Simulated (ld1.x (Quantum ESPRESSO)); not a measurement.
# Pseudopotential generation, with input and output: Bi

- system: bismuth (Bi, Z = 83), core [Kr] 4d10 4f14, reference valence 5s2 5p6 5d10 6s2 6p3, valence charge 23.
- method: ultrasoft potential, PW91, scalar-relativistic, made with ld1.x (Quantum ESPRESSO) 7.5

## Input file
```
 &input
   title='Bi', zed=83., rel=1, dft='PW91', iswitch=3,
   config='[Xe] 4f14 5d10 5f-2 6s2 6p3',
   nld=4, rlderiv=2.20, eminld=-14.0, emaxld=5.0, deld=0.04
 /
 &inputp
   pseudotype=3, tm=.true., lloc=-1, rcloc=1.75,
   nlcc=.true., new_core_ps=.true., rcore=1.10,
   which_augfun='PSQ', rmatch_augfun=1.00,
   file_pseudopw='Bi.UPF', file_wfcaegen='ae.wfc', file_wfcncgen='nc.wfc', file_beta='beta', file_chi='chi', file_wfcusgen='us.wfc'
 /
8
5S  1  0   2.00   0.00  1.25  1.55  0.0
6S  2  0   2.00   0.00  1.25  1.55  0.0
5P  2  1   6.00   0.00  1.40  1.80  0.0
6P  3  1   3.00   0.00  1.40  1.80  0.0
5D  3  2  10.00   0.00  1.55  1.95  0.0
5D  3  2   0.00  -1.55  1.55  1.95  0.0
5F  4  3  -2.00   0.35  1.60  2.00  0.0
5F  4  3  -2.00   1.15  1.60  2.00  0.0
 &test
   configts(1)='5s2 5p6 5d10 6s2 6p3'
 /
```

Hardware: 1 CPU thread, shared host.

Run as:
```bash
ld1.x < Bi.in > Bi.out
```

## Log
```
     Program LD1 v.7.5
     --------------------------- All-electron run ----------------------------

     Bi
     scalar relativistic calculation

     atomic number is 83.00
     dft =PW91   lsd =0 sic =0 latt =0  beta=0.20 tr2=1.0E-14
     Exchange-correlation= PW91
                           (   1   4   2   2   0   0   0)
     mesh =1283 r(mesh) = 100.09897 a.u. xmin = -7.00 dx = 0.01250
     1 Ry =  13.60569312 eV, c = 137.03599908

     n l     nl                  e(Ry)          e(Ha)          e(eV)
     1 0     1S 1( 2.00)     -6666.0217     -3333.0108    -90695.8455
     2 0     2S 1( 2.00)     -1197.6936      -598.8468    -16295.4511
     2 1     2P 1( 6.00)     -1024.2966      -512.1483    -13936.2657
     3 0     3S 1( 2.00)      -289.1082      -144.5541     -3933.5172
     3 1     3P 1( 6.00)      -239.5857      -119.7929     -3259.7298
     4 0     4S 1( 2.00)       -66.3561       -33.1780      -902.8203
     4 1     4P 1( 6.00)       -50.1346       -25.0673      -682.1155
     3 2     3D 1(10.00)      -189.9130       -94.9565     -2583.8984
     5 0     5S 1( 2.00)       -11.6036        -5.8018      -157.8750
     5 1     5P 1( 6.00)        -7.0488        -3.5244       -95.9043
     4 2     4D 1(10.00)       -31.6145       -15.8072      -430.1371
     4 3     4F 1(14.00)       -11.2223        -5.6111      -152.6872
     5 2     5D 1(10.00)        -1.9927        -0.9964       -27.1124
     6 0     6S 1( 2.00)        -1.0694        -0.5347       -14.5501
     6 1     6P 1( 3.00)        -0.3397        -0.1698        -4.6216

     final scf error:  8.4E-15 reached in  25 iterations

     Etot =  -43065.424124 Ry,  -21532.712062 Ha, -585934.944848 eV

     Ekin =   48868.688010 Ry,   24434.344005 Ha,  664892.372392 eV
     Encl = -107667.196658 Ry,  -53833.598329 Ha,-1464886.837144 eV
     Eh   =   16526.054644 Ry,    8263.027322 Ha,  224848.428022 eV
     Exc  =    -792.970121 Ry,    -396.485060 Ha,  -10788.908118 eV

     normalization and overlap integrals

     s(1S/1S) =  1.000000  <r> =   0.0158  <r2> =    0.0003  r(max) =   0.0096
     s(2S/2S) =  1.000000  <r> =   0.0665  <r2> =    0.0052  r(max) =   0.0561
     s(2P/2P) =  1.000000  <r> =   0.0605  <r2> =    0.0045  r(max) =   0.0471
     s(3S/3S) =  1.000000  <r> =   0.1716  <r2> =    0.0337  r(max) =   0.1582
     s(3P/3P) =  1.000000  <r> =   0.1737  <r2> =    0.0350  r(max) =   0.1582
     s(4S/4S) =  1.000000  <r> =   0.3770  <r2> =    0.1603  r(max) =   0.3565
     s(4P/4P) =  1.000000  <r> =   0.4026  <r2> =    0.1841  r(max) =   0.3748
     s(3D/3D) =  1.000000  <r> =   0.1575  <r2> =    0.0290  r(max) =   0.1295
     s(5S/5S) =  1.000000  <r> =   0.8306  <r2> =    0.7726  r(max) =   0.7739
     s(5P/5P) =  1.000000  <r> =   0.9479  <r2> =    1.0127  r(max) =   0.8553
     s(4D/4D) =  1.000000  <r> =   0.4225  <r2> =    0.2059  r(max) =   0.3795
     s(4F/4F) =  1.000000  <r> =   0.4410  <r2> =    0.2321  r(max) =   0.3434
     s(5D/5D) =  1.000000  <r> =   1.2349  <r2> =    1.7669  r(max) =   1.0316
     s(6S/6S) =  1.000000  <r> =   2.1710  <r2> =    5.3388  r(max) =   1.8798
     s(6P/6P) =  1.000000  <r> =   3.0556  <r2> =   10.8520  r(max) =   2.4441

     ------------------------ End of All-electron run ------------------------

     --------------------- Generating US pseudopotential ---------------------

      Generating local potential from pseudized AE potential:
      Matching radius rcloc =   1.7500

      Local pseudo, rcloc= 1.744 Estimated cut-off energy=     8.29 Ry

      Computing core charge for nlcc:

       r > 1.11 : true rho core
      Core charge pseudized with two Bessel functions
      Integrated core pseudo-charge :   4.44
      Wfc-us  5S rcutus= 1.539  Estimated cut-off energy=    24.60 Ry
      Wfc-us  6S rcutus= 1.539  Estimated cut-off energy=    49.98 Ry
      Wfc-us  5P rcutus= 1.788  Estimated cut-off energy=    28.02 Ry
      Wfc-us  6P rcutus= 1.788  Estimated cut-off energy=    21.30 Ry
      Wfc-us  5D rcutus= 1.927  Estimated cut-off energy=    32.54 Ry
      Wfc-us  5D rcutus= 1.927  Estimated cut-off energy=    38.16 Ry
      Wfc-us  5F rcutus= 1.976  Estimated cut-off energy=    36.94 Ry
      Wfc-us  5F rcutus= 1.976  Estimated cut-off energy=    37.98 Ry

     Q pseudized with Bessel functions
     Expected ecutrho=     503.1406 due to l1=  3   l2=  3

 %%%%%%%%%%%%%%%%%%%%%%%%%%%%%%%%%%%%%%%%%%%%%%%%%%%%%%%%%%%%%%%%%%%%%%%%%%%%%%
     Error in routine chargeps (1):
     negative rho
 %%%%%%%%%%%%%%%%%%%%%%%%%%%%%%%%%%%%%%%%%%%%%%%%%%%%%%%%%%%%%%%%%%%%%%%%%%%%%%

     stopping ...
```

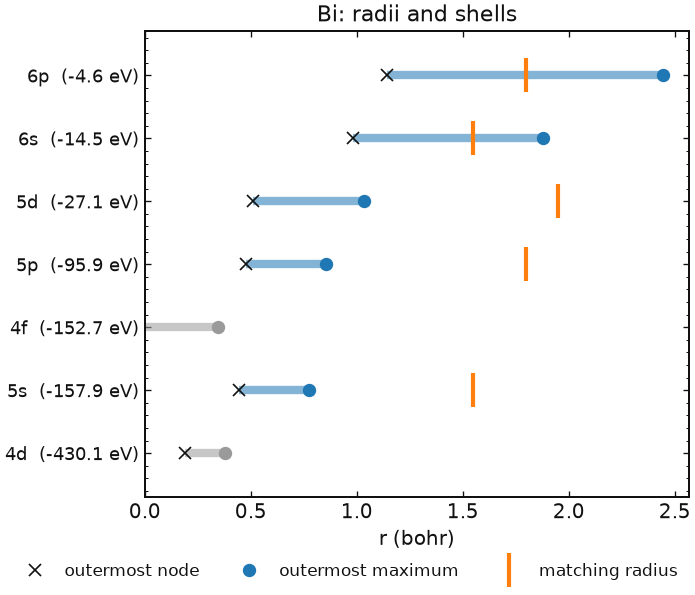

*Outer shells of the all-electron reference atom: each bar runs from the outermost node (or the nucleus) to the outermost maximum of u(r); the tick is the radius chosen for the pseudo-wave. Shells without a tick have no pseudo-wave of their own. Levels, nodes and maxima are from ld1.x, scalar-relativistic.*

- Radii against the shells: 5s: 1.55 bohr, outside the maximum; 5p: 1.80 bohr, outside the maximum; 5d: 1.95 bohr, outside the maximum; 6s: 1.55 bohr, between node and maximum; 6p: 1.80 bohr, between node and maximum.

## What the run reported

```
quantity                value
 outcome  ended with an error
```

## What went wrong

The generator stopped with the message “chargeps: negative rho”. In words: the spherical valence density built from the smooth waves and the augmentation charge turned negative at some radius.

Cost: the run behind this lasted 0.17 s of wall time on one thread (processor not recorded).
